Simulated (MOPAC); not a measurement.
**CH$_{2}$FGeN: energy and gradient calculation**

- system: CH$_{2}$FGeN
- method: MNDO, closed shell, in an applied electric field, COSMO solvent chloroform (MOPAC 23.2.5)

The geometry comes from this level: GFN2-xTB.

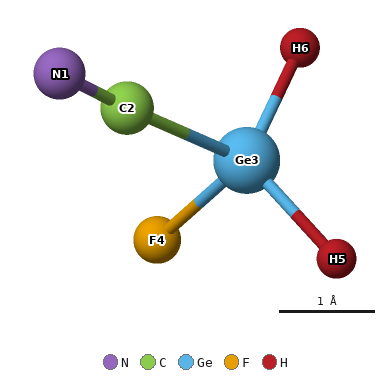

**Figure 1.** The structure as given in the input (ball-and-stick view, seen at a tilt; atoms are numbered from 1 in the order of the input). Sticks mark near contacts. Bond lengths as drawn: C–Ge 1.92 Å, C–N 1.14 Å, F–Ge 1.73 Å and Ge–H 1.50 Å.

**Input file (run.mop)**
```
MNDO MOZYME FIELD=(0.5,-0.2,1.5) EPS=4.71 DISP GRADIENTS 1SCF THREADS=1 AUX(PRECISION=6)


N      0.320320    -2.222510     1.083720
C      0.189730    -1.201480     0.585280
Ge     0.025400     0.550920    -0.187560
F     -1.354390     0.458800    -1.231280
H      1.170880     0.854420    -1.104020
H     -0.351940     1.559850     0.853860
```

Run on 1 thread of Arm Neoverse N1, 90 GiB of memory available, shared host.

Command:
```bash
mopac run.mop
```

**Output**
```
MOPAC v23.2.5
MNDO CALCULATION RESULTS

 *  MNDO       - The MNDO Hamiltonian to be used
 *  FIELD      - AN EXTERNAL ELECTRIC FIELD IS TO BE USED
 *  MOZYME     - USE LOCALIZED M.O.s IN SOLVING THE SCF EQUATIONS
 *  EPS=4.71   - USE COSMO IMPLICIT SOLVATION MODEL
 *  1SCF       - DO 1 SCF AND THEN STOP
 *  THREADS=1  - MULTI-THREADING NOT USED
 *  AUX        - OUTPUT AUXILIARY INFORMATION
 *  GRADIENTS  - ALL GRADIENTS TO BE PRINTED
 *  DISP       - PRINT DISPERSION AND HYDROGEN BOND ENERGIES
MNDO MOZYME FIELD=(0.5,-0.2,1.5) EPS=4.71 DISP GRADIENTS 1SCF THREADS=1 AUX(PRECISION=6)

   ATOM   CHEMICAL          X               Y               Z
  NUMBER   SYMBOL      (ANGSTROMS)     (ANGSTROMS)     (ANGSTROMS)

     1       N          0.32032000  *  -2.22251000  *   1.08372000  *
     2       C          0.18973000  *  -1.20148000  *   0.58528000  *
     3      Ge          0.02540000  *   0.55092000  *  -0.18756000  *
     4       F         -1.35439000  *   0.45880000  *  -1.23128000  *
     5       H          1.17088000  *   0.85442000  *  -1.10402000  *
     6       H         -0.35194000  *   1.55985000  *   0.85386000  *

          CARTESIAN COORDINATES

    NO.       ATOM           X           Y           Z

     1         N          0.3203     -2.2225      1.0837
     2         C          0.1897     -1.2015      0.5853
     3        Ge          0.0254      0.5509     -0.1876
     4         F         -1.3544      0.4588     -1.2313
     5         H          1.1709      0.8544     -1.1040
     6         H         -0.3519      1.5598      0.8539

           Empirical Formula: C H2 N Ge F  =     6 atoms

      MOLECULAR POINT GROUP   :   Cs

          NO CHARGES FOUND.

          COMPUTED CHARGE ON SYSTEM: +0

          THE ELECTRIC FIELD IS   0.50000  -0.20000   1.50000 VOLTS/ANGSTROM

 -------------------------------------------------------------------------------
 MNDO MOZYME FIELD=(0.5,-0.2,1.5) EPS=4.71 DISP GRADIENTS 1SCF THREADS=1 AUX(PRECISION=6)

     1SCF WAS SPECIFIED, SO BFGS WAS NOT USED
     SCF FIELD WAS ACHIEVED

                              MNDO CALCULATION

          FINAL HEAT OF FORMATION =        -60.21466 KCAL/MOL =    -251.93812 KJ/MOL

          TOTAL ENERGY            =     -21306.85826 KCAL/MOL = ELECTRONIC ENERGY + CORE-CORE REPULSION + SOLVATION ENERGY
          ENERGY OF ATOMS         =      21246.64360 KCAL/MOL
                              SUM =        -60.21466 KCAL/MOL
          DISPERSION ENERGY       =          0.00000 KCAL/MOL
                              SUM =        -60.21466 KCAL/MOL = FINAL HEAT OF FORMATION

          VAN DER WAALS AREA      =        109.53 SQUARE ANGSTROMS

          TOTAL ENERGY            =       -923.95282 EV
          ELECTRONIC ENERGY       =      -1976.14021 EV
          CORE-CORE REPULSION     =       1052.18739 EV

          DIELECTRIC ENERGY       =         -0.44727 EV
          COSMO AREA              =        109.53 SQUARE ANGSTROMS
          COSMO VOLUME            =         95.76 CUBIC ANGSTROMS

          GRADIENT NORM           =        150.28071          =       61.35184 PER ATOM
          NO. OF FILLED LEVELS    =         11
          MOLECULAR WEIGHT        =        119.6219         POINT GROUP:  Cs

          MOLECULAR DIMENSIONS (Angstroms)

            Atom       Atom       Distance
            F     4    N     1     3.91833
            H     5    H     6     2.57864
            H     5    F     4     2.02317

          SCF CALCULATIONS        =          1

          WALL-CLOCK TIME         =      0.016 SECONDS
          COMPUTATION TIME        =      0.015 SECONDS

          LARGEST ATOMIC GRADIENTS

          Atom     Label                     Cartesian Gradients           Cartesian Coordinates       |Gradient|
                                           X          Y          Z        X          Y          Z

             2       C                   7.112    -82.416     27.581    0.18973   -1.20148    0.58528     87.199
             1       N                 -12.945     73.128    -45.641    0.32032   -2.22251    1.08372     87.169
             3      Ge                  31.454     -1.564     71.478    0.02540    0.55092   -0.18756     78.108
             4       F                  -8.380      2.812    -22.092   -1.35439    0.45880   -1.23128     23.795
             6       H                 -10.004      8.103    -13.867   -0.35194    1.55985    0.85386     18.921
             5       H                  -7.238     -0.063    -17.459    1.17088    0.85442   -1.10402     18.900

       FINAL  POINT  AND  DERIVATIVES

             Cartesian Gradients         Cartesian Coordinates          |Gradient|
  Atom       X        Y        Z        X          Y          Z

    1  N  -12.945   73.128  -45.641    0.32032   -2.22251    1.08372      87.169
    2  C    7.112  -82.416   27.581    0.18973   -1.20148    0.58528      87.199
    3 Ge   31.454   -1.564   71.478    0.02540    0.55092   -0.18756      78.108
    4  F   -8.380    2.812  -22.092   -1.35439    0.45880   -1.23128      23.795
    5  H   -7.238   -0.063  -17.459    1.17088    0.85442   -1.10402      18.900
    6  H  -10.004    8.103  -13.867   -0.35194    1.55985    0.85386      18.921

   ATOM   CHEMICAL          X               Y               Z
  NUMBER   SYMBOL      (ANGSTROMS)     (ANGSTROMS)     (ANGSTROMS)

     1       N          0.32032000  *  -2.22251000  *   1.08372000  *
     2       C          0.18973000  *  -1.20148000  *   0.58528000  *
     3      Ge          0.02540000  *   0.55092000  *  -0.18756000  *
     4       F         -1.35439000  *   0.45880000  *  -1.23128000  *
     5       H          1.17088000  *   0.85442000  *  -1.10402000  *
     6       H         -0.35194000  *   1.55985000  *   0.85386000  *

                             CARTESIAN COORDINATES

   1    N        0.320320000    -2.222510000     1.083720000
   2    C        0.189730000    -1.201480000     0.585280000
   3   Ge        0.025400000     0.550920000    -0.187560000
   4    F       -1.354390000     0.458800000    -1.231280000
   5    H        1.170880000     0.854420000    -1.104020000
   6    H       -0.351940000     1.559850000     0.853860000

           Empirical Formula: C H2 N Ge F  =     6 atoms

              NET ATOMIC CHARGES AND DIPOLE CONTRIBUTIONS

  ATOM NO.   TYPE          CHARGE      No. of ELECS.   s-Pop       p-Pop
    1          N          -0.329830        5.3298     1.80283     3.52700
    2          C          -0.275476        4.2755     1.45529     2.82018
    3         Ge           1.872095        2.1279     0.76824     1.35966
    4          F          -0.490952        7.4910     1.87973     5.61122
    5          H          -0.302103        1.3021     1.30210
    6          H          -0.473735        1.4737     1.47373
 DIPOLE           X         Y         Z       TOTAL
 POINT-CHG.     1.766     4.194    -1.615     4.828
 HYBRID        -0.556    -0.376    -0.039     0.673
 SUM            1.209     3.817    -1.654     4.333

          ATOMIC ORBITAL ELECTRON POPULATIONS

     Atom    s        px        py        pz
    1  N   1.80283   1.15017   1.19909   1.17774
    2  C   1.45529   0.85599   1.07052   0.89367
    3 Ge   0.76824   0.51635   0.38320   0.46011
    4  F   1.87973   1.78738   1.95465   1.86919
    5  H   1.30210
    6  H   1.47373

 *                    *
 * JOB ENDED NORMALLY *
 *                    *

 TOTAL JOB TIME:             0.02 SECONDS

 == MOPAC DONE ==
```

**Results in brief**

```tsv
quantity	value
outcome	converged
total energy	−33.954640 hartree
dispersion energy	0.000000 hartree
heat of formation	−60.21 kcal/mol
basis functions	18
largest force	3.781 eV/Å
peak memory	0.11 GiB
```

**Remarks**

Settings chosen away from the usual ones: field; mozyme. MOPAC's energies along a path are heats of formation.
